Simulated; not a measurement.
**GeH3N···H2O: density, localisation and related maps**

| atom | x (Å) | y (Å) | z (Å) |
| --- | --- | --- | --- |
| Ge | -0.1847 | 0.4277 | 0.7931 |
| O | 0.1663 | 0.1928 | -1.4764 |
| N | 0.1520 | -1.2388 | 1.0499 |
| H | 0.2806 | -0.7465 | -1.2402 |
| H | 0.7250 | 1.6577 | 0.9962 |
| H | -1.6483 | 0.8335 | 0.5692 |
| H | -0.6039 | 0.2433 | -2.0539 |
| H | 1.1130 | -1.3696 | 1.3621 |

The product side of a reaction path; geometry: PBE0-D4/def2-TZVP.

Level of theory: RKS PBE0-D4/def2-TZVPP.

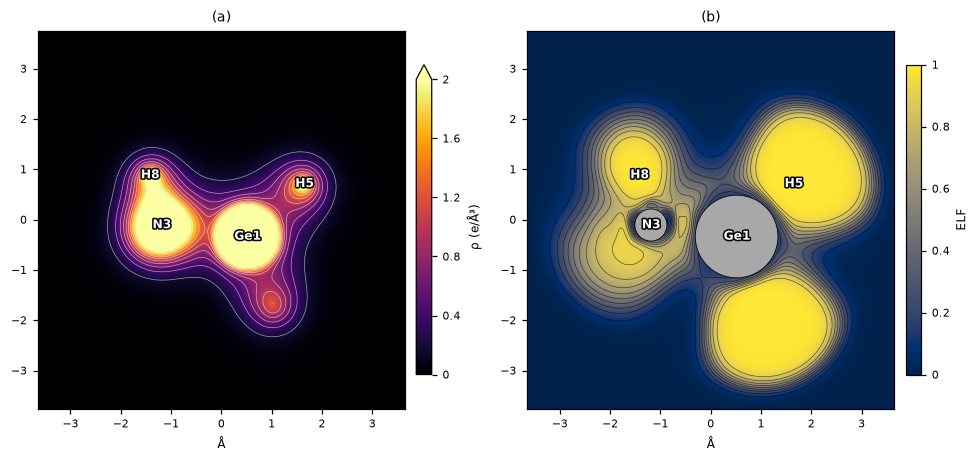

Figure 1. (a) total electron density; (b) electron localisation function on the plane of atoms Ge1, N3 and H8. Grey discs cover the atomic cores in the ELF map.

Describe what can be read from this map.

Answer. Atoms in the plane: Ge, N and H.
Ge–N (1.72 Å): the density is about 1.2 e/Å³ at the midpoint; the ELF peaks at about 0.80 in the valence shell of N, 0.6 Å from its nucleus, and is about 0.40 at the midpoint.
N–H (1.02 Å): ρ at the midpoint is about 2.8 e/Å³; the ELF climbs to about 1 towards the hydrogen, as it does in any bond to H (a covalent bond by its length).
Ge–H (1.54 Å): the density is about 1.1 e/Å³ at the midpoint; the ELF climbs to about 1 towards the hydrogen.
The ELF also peaks beside N3, away from the bonds: lone-pair regions.

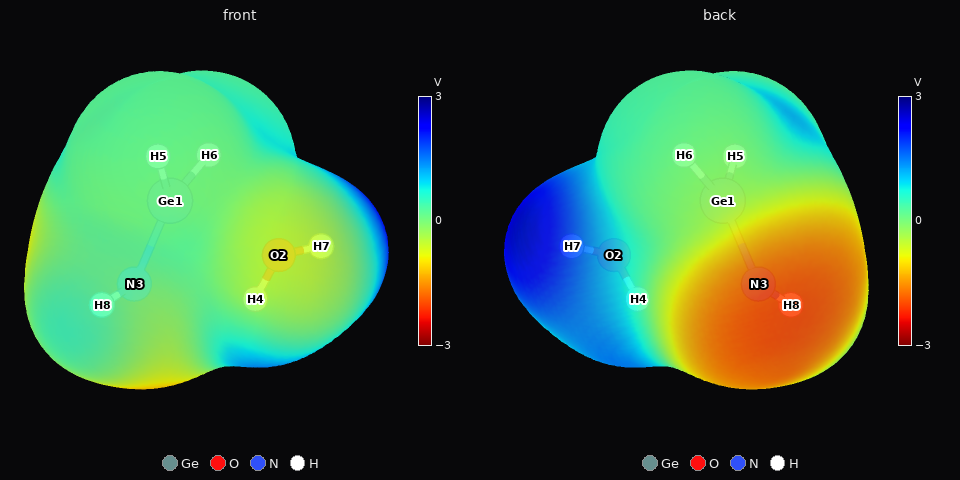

Figure 2. The electrostatic potential painted on the density surface at 0.001 e/bohr³, seen from the front and from behind; red is negative and blue positive.

Where is the surface potential most negative and most positive?

Answer. The most negative region (about −2.0 V) lies over N3, the most positive (about +2.6 V) over H7. N3 is a likely acceptor of a hydrogen bond.

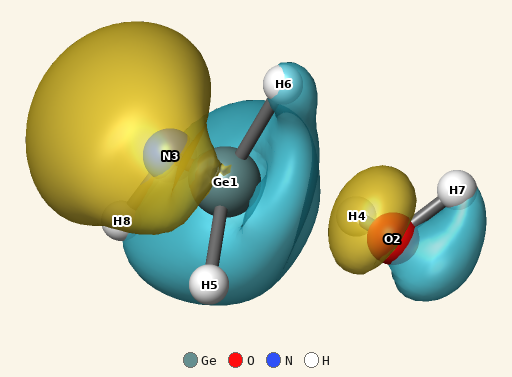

Figure 3. The HOMO at ±0.08 Å⁻³ᐟ² (yellow and cyan are the two phases), seen from one side.

Where does this orbital lie, and at what energy?

Answer. Its weight (Hirshfeld) is mainly on N3 (about 65 %) and Ge1 (about 20 %). Its energy is −6.52 eV.

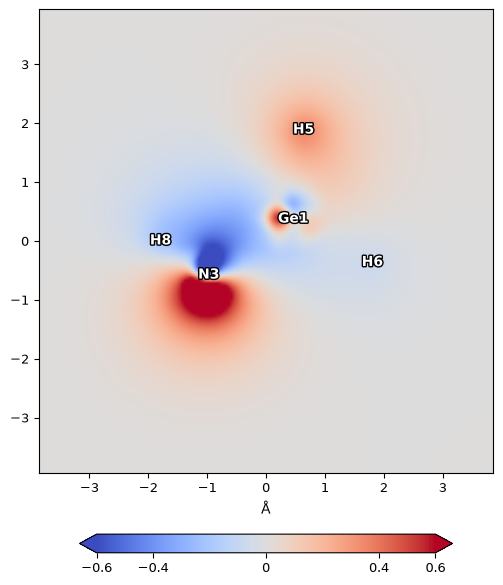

Figure 4. The HOMO−1 on the plane of atoms N3, Ge1 and H6 (values in Å⁻³ᐟ²; the overall sign is arbitrary).

Where does this orbital lie, and at what energy?

Answer. Its weight (Hirshfeld) is mainly on N3 (about 70 %), Ge1 (about 15 %) and H5 (about 10 %); largely a lone pair of N3. Its energy is −7.12 eV.

The PBE0-D4/def2-TZVPP run behind this (8 atoms in its input) took 7.6 s of wall time on 4 threads of Intel Xeon at 2.5 GHz. Command: `dft run in.yaml --threads 4 --pin off --events-out ev --progress --plain --max-ram 9574MiB`. The host was shared with other jobs. The program was a development build.
